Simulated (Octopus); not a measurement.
# NO+ (nitrosonium) at revPBE (scalar, in the pseudopotentials, pseudodojo_pbe potentials, pseudopotentials pseudodojo_pbe, grid spacing 0.15 angstrom)

Aim: the vertical singlet–triplet gap of NO+ (nitrosonium) at revPBE (scalar, in the pseudopotentials, pseudodojo_pbe potentials, pseudopotentials pseudodojo_pbe, grid spacing 0.15 angstrom), from 2 runs. 

Program for the calculation: Octopus 16.4.

8 further runs of the same task are left out: 4 that didn't finish, 4 set aside as unsound or not needed.

## Step 1: The structure to begin with

NO+: 2 atoms, total charge +1, spin state singlet. As SMILES, `N#[O+]`. Geometry: the measured bond length.

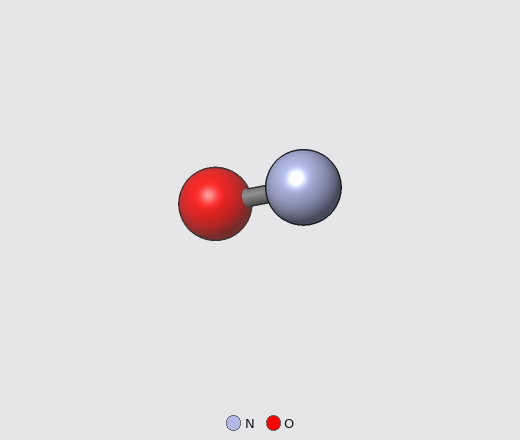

The structure, seen from a chosen angle (nitrogen light blue, oxygen red).

## Step 2: Energy and forces at revPBE (scalar, in the pseudopotentials, pseudodojo_pbe potentials, pseudopotentials pseudodojo_pbe, grid spacing 0.15 angstrom)

Contents of geometry.xyz:

```xyz
2

N      0.000000     0.000000    -0.531610
O      0.000000     0.000000     0.531610
```

Started as:

```sh
$ OMP_NUM_THREADS=1 octopus > gs.log
```

Output:

```text
Version                : 16.4
[... 59 lines left out ...]
** Warning:
[... 74 lines left out ...]
Converged eigenvectors: 0
#  State  Eigenvalue [eV]  Occupation    Error
[... 9 lines left out ...]
Converged eigenvectors: 0
#  State  Eigenvalue [eV]  Occupation    Error
[... 64 lines left out ...]
Converged eigenvectors: 0
#  State  Eigenvalue [eV]  Occupation    Error
[... 9 lines left out ...]
Converged eigenvectors: 0
#  State  Eigenvalue [eV]  Occupation    Error
[... 6 lines left out ...]
Info: SCF converged in   22 iterations
** Warning:
**   Some of the states are not fully converged!
[... 1 line left out ...]
Octopus emitted 2 warnings.
```

It took 16 s on 1 thread of Intel Xeon 6975P-C (Granite Rapids), shared host; peak memory 0.15 GiB.

## Step 3: The triplet at the same level

geometry.xyz is that of step 2.

Started as:

```sh
$ OMP_NUM_THREADS=1 octopus > gs.log
```

Output:

```text
Version                : 16.4
[... 58 lines left out ...]
** Warning:
[... 46 lines left out ...]
** Warning:
[... 39 lines left out ...]
Converged eigenvectors: 0
#  State  Spin  Eigenvalue [eV]  Occupation    Error
[... 15 lines left out ...]
Converged eigenvectors: 0
#  State  Spin  Eigenvalue [eV]  Occupation    Error
[... 64 lines left out ...]
*********************** SCF CYCLE ITER #   20 ************************
 etot  = -7.13237122E+02 abs_ev   =  6.30E-05 rel_ev   =  2.23E-07
 ediff =        8.93E-07 abs_dens =  8.24E-06 rel_dens =  8.24E-07
Converged eigenvectors: 0
#  State  Spin  Eigenvalue [eV]  Occupation    Error
      1    up      -45.223120    1.000000   ( 4.9E-07)
      1    dn      -44.268701    1.000000   ( 9.4E-07)
      2    up      -28.723057    1.000000   ( 2.0E-07)
[... 8 lines of this table left out ...]
      6    dn      -13.637080    0.000000   ( 3.7E-07)
                                                                 ^
Total Magnetic Moment:
 mz =   2.000000
Local Magnetic Moments (sphere radius [A] =   0.532):
 Ion                    mz
   1         N       0.628748
   2         O       0.321643
Info: restarting mixing.
*********************** SCF CYCLE ITER #   21 ************************
 etot  = -7.13237255E+02 abs_ev   =  5.15E-05 rel_ev   =  1.82E-07
 ediff =        4.86E-06 abs_dens =  3.84E-06 rel_dens =  3.84E-07
Converged eigenvectors: 0
#  State  Spin  Eigenvalue [eV]  Occupation    Error
      1    up      -45.223125    1.000000   ( 3.7E-07)
      1    dn      -44.268708    1.000000   ( 7.6E-07)
      2    up      -28.723060    1.000000   ( 2.0E-07)
[... 8 lines of this table left out ...]
      6    dn      -13.637083    0.000000   ( 2.6E-07)
                                                                 ^
Total Magnetic Moment:
 mz =   2.000000
Local Magnetic Moments (sphere radius [A] =   0.532):
 Ion                    mz
   1         N       0.628749
   2         O       0.321642
Info: SCF converged in   21 iterations
** Warning:
**   Some of the states are not fully converged!
Info: Number of matrix-vector products:       2892
Octopus emitted 3 warnings.
```

Run time: 40 s. Hardware: 1 thread of Intel Xeon 6975P-C (Granite Rapids), shared host; peak memory 0.2 GiB.

## Step 4: Results

Level: revPBE (scalar, in the pseudopotentials, pseudodojo_pbe potentials, pseudopotentials pseudodojo_pbe, grid spacing 0.15 angstrom).

```
                                        quantity         value
                           singlet: total energy  -26.48352 Eh
                            singlet: HOMO energy     -23.06 eV
                           triplet: total energy  -26.21099 Eh
     triplet: HOMO energy (highest over α and β)     -15.37 eV
               triplet: largest force on an atom   13.964 eV/Å
vertical energy of the triplet above the singlet      7.416 eV
```

**Reading.** At this shape the triplet lies 7.42 eV (171 kcal/mol) above the singlet.
